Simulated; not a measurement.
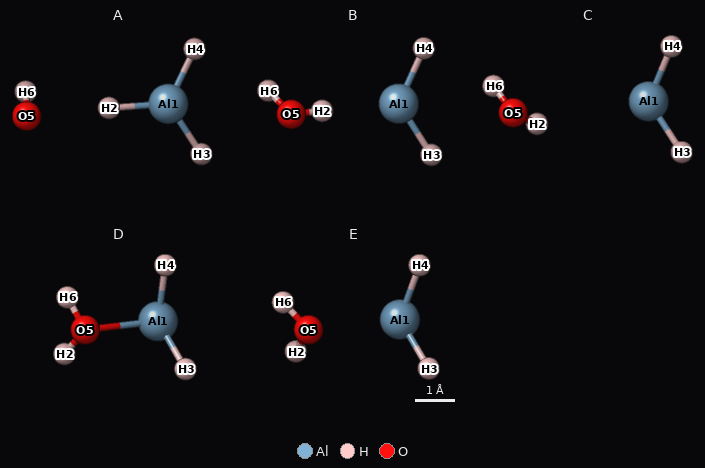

5 geometries from one relaxation of AlH4O (multiplicity 2), in shuffled order. The picture is a ball-and-stick view, seen face on.

The run was meant to prepare an end point of a later path (reaction) calculation, from a guessed geometry; whether the relaxed structure still is that end point isn't judged here.

Method: UKS PBE0-D4/6-31G*. (collinear spin; force threshold 0.03 eV/Å; at most 50 steps)

Put them in the order of the run, from the start to the converged end.

A, B, C, E, D. They are steps 0, 6, 10, 17, 23, at +53.0 kcal/mol, +37.8 kcal/mol, +20.3 kcal/mol, +8.66 kcal/mol relative to the last. O5 moves most after the best rigid fit: 1.57 Å. Largest moves by element: O 1.57 Å, H 1.41 Å, Al 0.51 Å. Some distances before and after: Al1–O5 3.777 → 2.066 Å, H2–O5 2.208 → 0.969 Å, Al1–H2 1.572 → 2.612 Å, Al1–H3 1.593 → 1.608 Å. New bonds form, among them: Al1–O5 (3.78 → 2.07 Å), H2–O5 (2.21 → 0.97 Å). Bonds break, among them: Al1–H2 (1.57 → 2.61 Å). The energy falls by 53.0 kcal/mol in 22 accepted moves (23 points after the start). The largest force component goes from 0.44 to 0.0076 eV/Å. The line search rejected the trial step at point 12 of the run, counted from 0.

Limits of the set-up: the start holds two separate molecules, 2.2 Å apart at their closest, whose relative position is a soft coordinate.

Run time: the PBE0-D4/6-31G* relaxation behind this (6 atoms in its input) needed 37 s on one thread of Arm Neoverse V2, with a peak memory of 0.12 GiB. Command: `dft run input.yaml --threads 1 --pin off --max-ram 2048MiB --backend cpu --events-out ev --progress --plain --runs-dir out`. The host was shared with other jobs. The program was a development build.
